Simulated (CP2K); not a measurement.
# Carboxyoxirane: bond lengths and angles

Carboxyoxirane (C₃H₄O₃), its geometry optimised with PBE in CP2K. Hydrogen atoms carry no label.

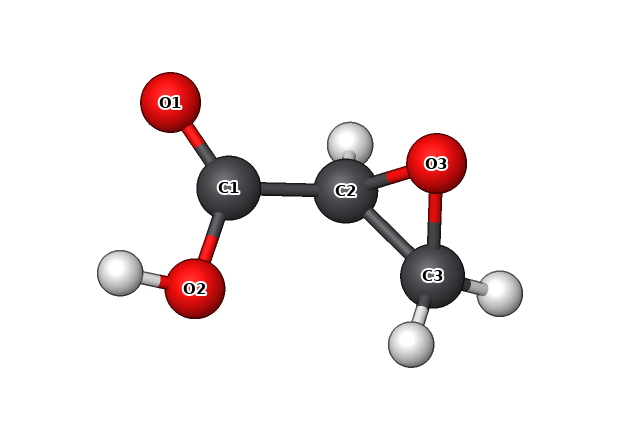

The atoms other than hydrogen don't lie in one plane. Among the bonds without hydrogen the shortest is an O–C bond with 1.218 Å, the longest a C–C bond with 1.506 Å.

| bond | length (Å) |
| --- | --- |
| O1–C1 | 1.218 |
| C1–O2 | 1.373 |
| C1–C2 | 1.506 |
| C2–C3 | 1.471 |
| C2–O3 | 1.452 |
| C3–O3 | 1.452 |

| angle | degrees |
| --- | --- |
| O1–C1–O2 | 123.7 |
| O1–C1–C2 | 121.9 |
| O2–C1–C2 | 114.4 |
| C1–C2–C3 | 123.8 |
| C1–C2–O3 | 114.0 |
| C3–C2–O3 | 59.6 |
| C2–C3–O3 | 59.6 |
| C2–O3–C3 | 60.8 |

Run time: 7.6 min on 2 threads of Arm Neoverse V2, shared host (CP2K, relaxation, PBE, C3H4O3, 10 atoms, basis TZV2P-MOLOPT).
